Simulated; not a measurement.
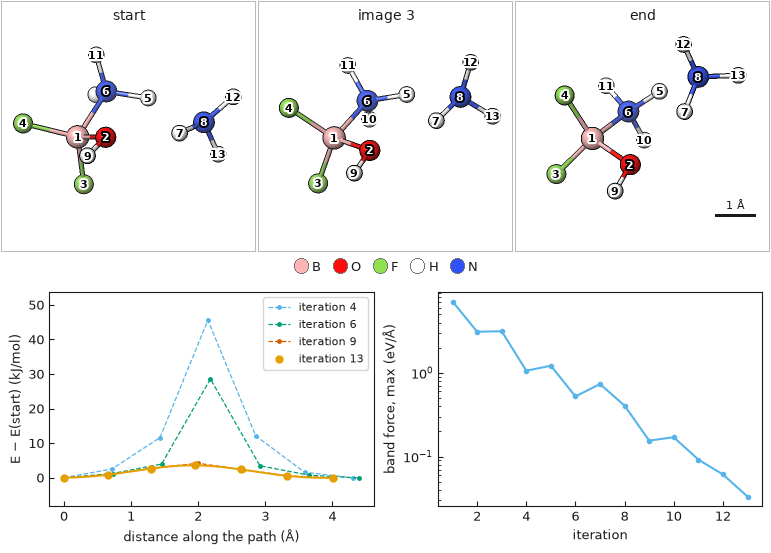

A search for the minimum-energy path of BN₂H₇OF₂ by the nudged elastic band. Images are numbered from 0 (start) to 6 (end). The plot follows the band through its iterations. Style: ball-and-stick. Shown from a free direction.

Computed with RKS CAM-B3LYP-D4/6-31G. Run with 5 movable images; climbing image; force threshold 0.05 eV/Å; iteration limit 60; starting path through a guess of the saddle point.

Q: How did the profile develop, and is the result final?

A: The result is final at these settings. The band converged in 13 iterations. The largest component of the band force went from 7.1 to 0.033 eV/Å. The climbing image converged on the top of the path. Its vibrational analysis gives one imaginary mode (45i cm⁻¹), as a transition state must have. The first iteration put the highest image at 181.62 kJ/mol. The two ends have nearly the same energy, and the highest point, image 3, lies 3.58 kJ/mol above the start.

Wall time of the runs: CAM-B3LYP-D4/6-31G vibrational analysis, 99 s; CAM-B3LYP-D4/6-31G path search (13 atoms), 1.9 min. They ran on 2 threads of Intel Xeon Platinum 8488C (Sapphire Rapids). This isn't a like-for-like benchmark. The hosts were shared, so the times are rough. The program was a development build.
